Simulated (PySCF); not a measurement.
NMR shielding calculation of C3H10N2Si

- system: C3H10N2Si
- method: GIAO PBE0/IGLO-II NMR shielding, non-relativistic, gas phase (PySCF 2.14.0)

The geometry comes from this level: GFN2-xTB. It belongs to a series of runs on one base structure; here: PBE0/IGLO-II; aux def2-qzvpp-jkfit; guess sap. Figures and captions count atoms from 1; the log counts them from 0 in places.

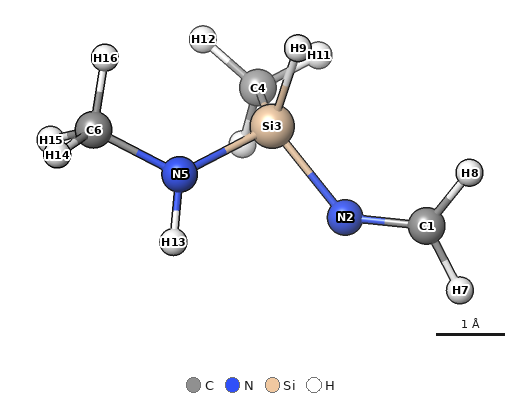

Figure 1. The structure (ball-and-stick view, seen at a tilt; atoms are numbered from 1 in the order of the input). Bond lengths as drawn: C–H 1.09 to 1.10 Å, C–N 1.24 to 1.44 Å, C–Si 1.91 Å, H–N 1.01 Å, H–Si 1.47 Å and N–Si 1.72 to 1.73 Å.

### Key numbers

```tsv
quantity	value
outcome	converged
total energy	−519.003064 hartree
HOMO	−6.39 eV
LUMO	−0.62 eV
dipole moment	0.28 D
isotropic shielding, C	20.8 to 188.1 ppm
isotropic shielding, N	−157.5 to 245.9 ppm
isotropic shielding, Si	370.0 ppm
isotropic shielding, H	23.4 to 32.4 ppm
hardware	1 CPU thread, shared host
wall time	33 s
peak memory	0.99 GiB
```

### Remarks

Settings chosen away from the usual ones: PBE0/IGLO-II; aux def2-qzvpp-jkfit; guess sap.

### Input
```
{"job": {"kind": "nmr", "xc": "PBE0", "basis": "IGLO-II", "pop": true, "scf": {"aux": "def2-qzvpp-jkfit", "guess": "sap"}}, "charge": 0, "multiplicity": 1}
C      2.869971     0.239013    -0.436398
N      1.639872     0.174745    -0.611537
Si     0.308884     0.061178     0.489935
C     -0.456529     1.806071     0.529928
N     -0.625290    -1.180025    -0.245072
C     -1.958348    -1.524721     0.176526
H      3.526933     0.355551    -1.296196
H      3.370647     0.182589     0.535278
H      0.578116    -0.377373     1.868599
H     -0.618532     2.187197    -0.474400
H      0.178602     2.516196     1.050951
H     -1.417063     1.790498     1.036505
H     -0.475787    -1.358559    -1.226185
H     -2.166368    -2.573798    -0.045537
H     -2.728197    -0.911019    -0.306759
H     -2.034510    -1.378600     1.251528
```

The first line tells a small driver script what to run in PySCF; the rest is the geometry in Å.

Launch command:
```bash
OMP_NUM_THREADS=1 python <driver script> task.json out
```

### Log
```
final grid: 121256 points
cycle   1  E = -512.0348616935  dE =  4.616e+00  |g| = 4.411e+00  |ddm| = 1.828e+01
cycle   2  E = -495.6741991725  dE =  1.636e+01  |g| = 8.559e+00  |ddm| = 1.919e+01
cycle   3  E = -518.0135099067  dE = -2.234e+01  |g| = 1.987e+00  |ddm| = 6.047e+00
cycle   4  E = -518.6625622655  dE = -6.491e-01  |g| = 1.112e+00  |ddm| = 1.987e+00
cycle   5  E = -518.9778601453  dE = -3.153e-01  |g| = 3.138e-01  |ddm| = 1.157e+00
cycle   6  E = -518.9884449863  dE = -1.058e-02  |g| = 2.627e-01  |ddm| = 3.469e-01
cycle   7  E = -519.0024309852  dE = -1.399e-02  |g| = 4.956e-02  |ddm| = 1.963e-01
cycle   8  E = -519.0030233499  dE = -5.924e-04  |g| = 1.347e-02  |ddm| = 5.276e-02
cycle   9  E = -519.0030625644  dE = -3.921e-05  |g| = 2.704e-03  |ddm| = 1.205e-02
cycle  10  E = -519.0030640709  dE = -1.507e-06  |g| = 1.033e-03  |ddm| = 2.568e-03
cycle  11  E = -519.0030643276  dE = -2.566e-07  |g| = 1.958e-04  |ddm| = 8.254e-04
cycle  12  E = -519.0030643348  dE = -7.220e-09  |g| = 7.805e-05  |ddm| = 2.143e-04
cycle  13  E = -519.0030643360  dE = -1.239e-09  |g| = 2.786e-05  |ddm| = 6.468e-05
cycle  14  E = -519.0030643362  dE = -1.530e-10  |g| = 9.891e-06  |ddm| = 2.812e-05
converged SCF energy = -519.0030643362

GIAO shielding tensors (ppm)
atom      isotropic    diamagn.    paramagn.     s11        s22        s33       span
  0 C       20.812     249.502    -228.690    -71.447      2.227    131.656    203.103
  1 N     -157.537     330.924    -488.461   -546.716   -191.544    265.649    812.365
  2 Si     369.997     884.281    -514.284    321.637    368.466    419.889     98.252
  3 C      188.058     249.708     -61.650    182.182    185.840    196.153     13.972
  4 N      245.905     321.812     -75.907    209.721    247.948    280.047     70.326
  5 C      159.759     239.725     -79.966    135.199    155.786    188.292     53.092
  6 H       23.723      29.296      -5.573     22.525     23.598     25.047      2.523
  7 H       23.440      29.779      -6.338     21.494     22.558     26.269      4.775
  8 H       26.381      31.403      -5.023     22.598     25.315     31.229      8.631
  9 H       31.918      31.598       0.320     28.411     29.321     38.023      9.612
 10 H       32.373      30.912       1.462     28.729     29.411     38.980     10.252
 11 H       31.928      31.469       0.459     28.075     30.400     37.309      9.233
 12 H       31.708      33.855      -2.146     22.992     30.556     41.577     18.585
 13 H       29.240      28.169       1.071     24.023     27.409     36.288     12.266
 14 H       29.198      29.132       0.065     24.035     27.709     35.849     11.813
 15 H       29.541      29.700      -0.159     25.936     27.738     34.949      9.013
```

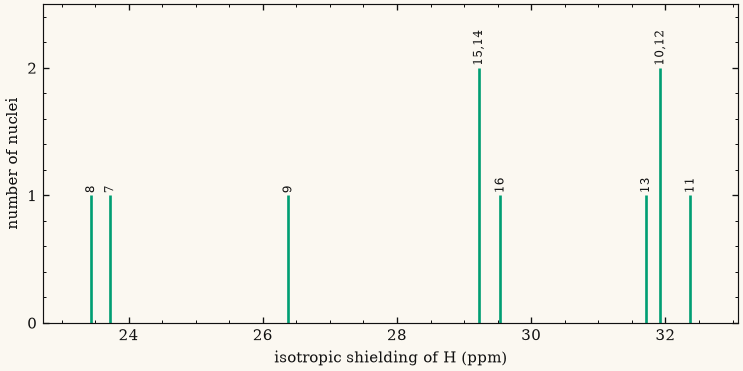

Figure 2. Isotropic shieldings of the hydrogen nuclei in this fixed geometry, labelled by atom number; shielding grows to the right, so chemical shift grows to the left. The least shielded is H8 (23.4 ppm), the most shielded H11 (32.4 ppm).

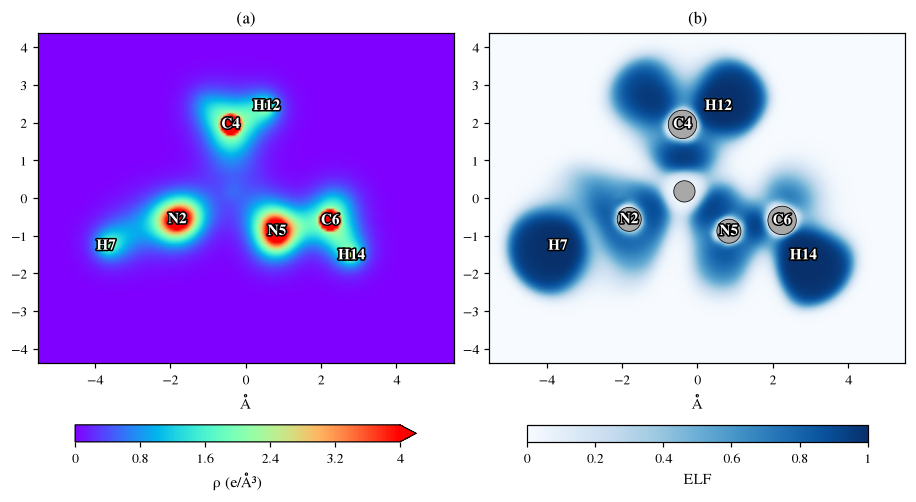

Figure 3. (a) total electron density; (b) ELF on the plane of atoms N5, C6 and H14. Grey discs, where drawn, cover atomic cores. The section cuts through N, C and H sites.

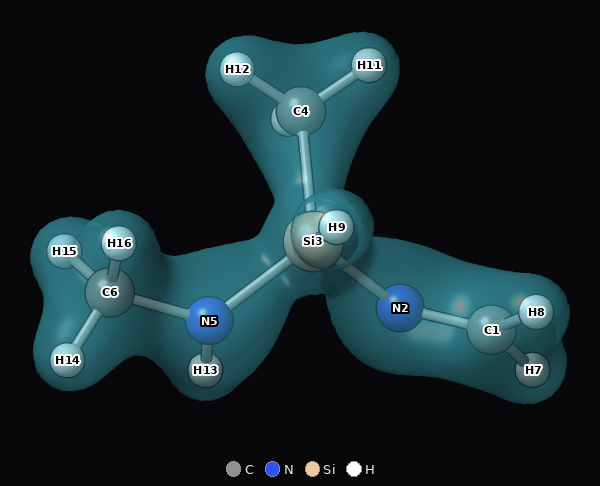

Figure 4. Isosurface of the electron density at 0.5 e/Å³ (cyan), seen at a tilt. At this value the surface is in one piece. On the grid the lowest density along these lines, outside the cores, is 2.8 e/Å³ (C–N, 1.24 Å), 0.95 e/Å³ (Si–N, 1.72 Å), 0.77 e/Å³ (C–Si, 1.91 Å) and 2.2 e/Å³ (N–H, 1.01 Å).

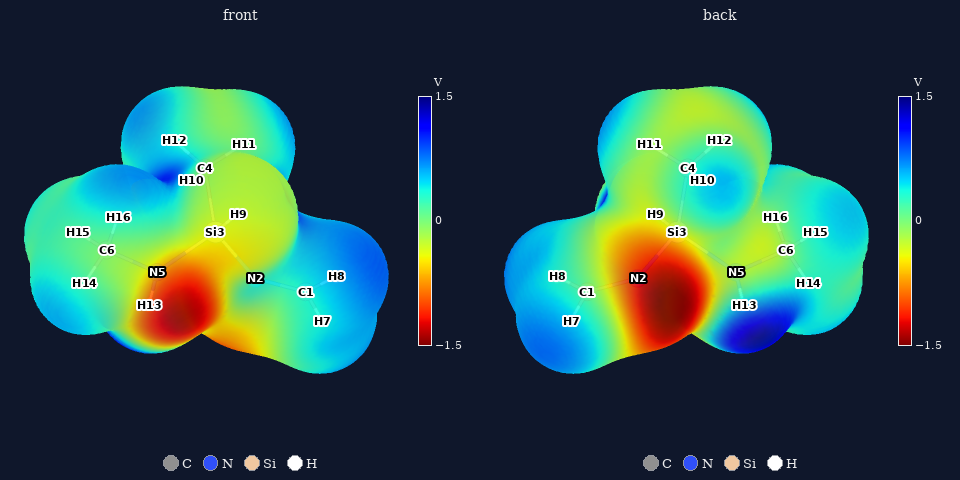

Figure 5. The electrostatic potential painted on the density surface at 0.002 e/bohr³, seen at a tilt and from behind; red is negative and blue positive. Its dipole moment is 0.28 D.

Hardware: one thread of Arm Neoverse V1. The machine was shared with other jobs.
